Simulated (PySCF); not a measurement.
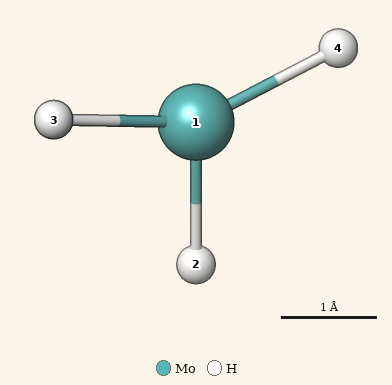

Figure 1. The structure as given in the input (ball-and-stick view, seen at a tilt; atoms are numbered from 1 in the order of the input). Sticks mark near contacts. Bond lengths as drawn: H–Mo 1.67 to 1.79 Å.

**Frequency calculation, with input and output: MoH$_{3}$**

- system: MoH$_{3}$, multiplicity 4
- method: UKS-based PBE0, Mo def2-TZVP with ECP28, H def2-TZVP; non-relativistic Hamiltonian with a scalar-relativistic core potential; density fitting (PySCF 2.14.0)

### What the program printed
```
init E= -69.8144191555139
  alpha nocc = 10  HOMO = -0.212887950172959  LUMO = -0.0631402905206104
  beta  nocc = 7  HOMO = -0.263997450133166  LUMO = -0.12197882429956
  HOMO = -0.212887950173  LUMO = -0.1219788243  gap/eV = 2.47376
cycle= 1 E= -69.8144191555144  delta_E= -4.55e-13  |g|= 1.08e-06  |ddm|= 2.03e-06
  alpha nocc = 10  HOMO = -0.212888262495185  LUMO = -0.0631407627803475
  beta  nocc = 7  HOMO = -0.263997640930316  LUMO = -0.121979370887813
  HOMO = -0.212888262495  LUMO = -0.121979370888  gap/eV = 2.47376
Extra cycle  E= -69.8144191555143  delta_E= 1.14e-13  |g|= 1.74e-06  |ddm|= 3.25e-06
converged SCF energy = -69.8144191555143  <S^2> = 3.7725391  2S+1 = 4.0112537
```

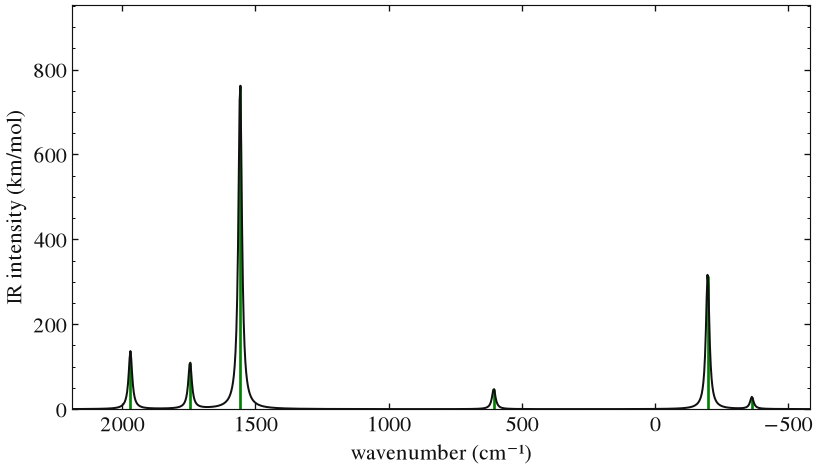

Figure 2. Harmonic infrared spectrum, unscaled: sticks (degenerate modes added up, dark ones marked on the axis) with a Lorentzian envelope of 16 cm⁻¹ full width, scaled to the tallest stick; imaginary modes are drawn at negative wavenumbers. 6 modes from 364i to 1970 cm⁻¹, 2 imaginary beyond 8i (364i, 198i cm⁻¹): not a minimum. The strongest line is at 1557 cm⁻¹ (762 km/mol). All modes, in cm⁻¹ (km/mol): 364i (28), 198i (313), 605 (47), 1557 (762), 1746 (108), 1970 (134).

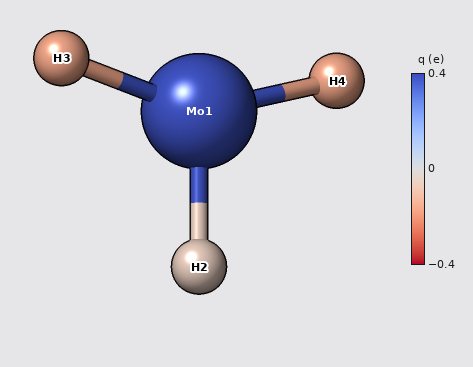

Figure 3. Mulliken charges, as the colour of each atom (ball-and-stick view, seen at a tilt; atoms are numbered from 1 in the order of the input). By element: Mo +0.38 and H −0.16 to −0.06 e.

This output came from the following input.

### The input
```python
from pyscf import gto, scf, dft
mol = gto.M(atom='''
Mo     0.000000     0.000000    -0.007672
H      0.000000     0.000000     1.657351
H      1.728168     0.000000    -0.456026
H     -1.728168     0.000000    -0.456026''',
    basis={'Mo': 'def2-TZVP', 'H': 'def2-TZVP'},
    ecp={'Mo': 'def2-TZVP'},
    charge=0, spin=3)
mf = dft.UKS(mol, xc='PBE0')
mf.grids.atom_grid = (75, 302)
aux = {'Mo': 'def2-universal-JKFIT', 'H': 'def2-universal-JKFIT'}
mf = mf.density_fit(auxbasis=aux)
mf.conv_tol = 1e-09
mf.diis_space = 10
mf.max_cycle = 60
mf.verbose = 4
mf.kernel()
```

The script is an equivalent of the set-up of the self-consistent field. The run itself was carried out by a driver, which started from the orbitals of the step before it where there was one and computed the further properties.

Run as:
```bash
OMP_NUM_THREADS=2 python axn.py task.json out
```

### Key numbers

| quantity | value |
| --- | --- |
| outcome | converged |
| total energy | −69.814419 hartree |
| ⟨S²⟩ | 3.773 |
| zero-point energy | 0.013391 hartree |
| dipole moment | 0.85 D |
| wavenumbers, lowest and highest | 364i and 1970 cm⁻¹ |
| hardware | 2 threads of Arm Neoverse V2, 112 GiB of memory available, shared host |
| wall time | 24 s (CPU time 43 s) |
| peak memory | 0.75 GiB |
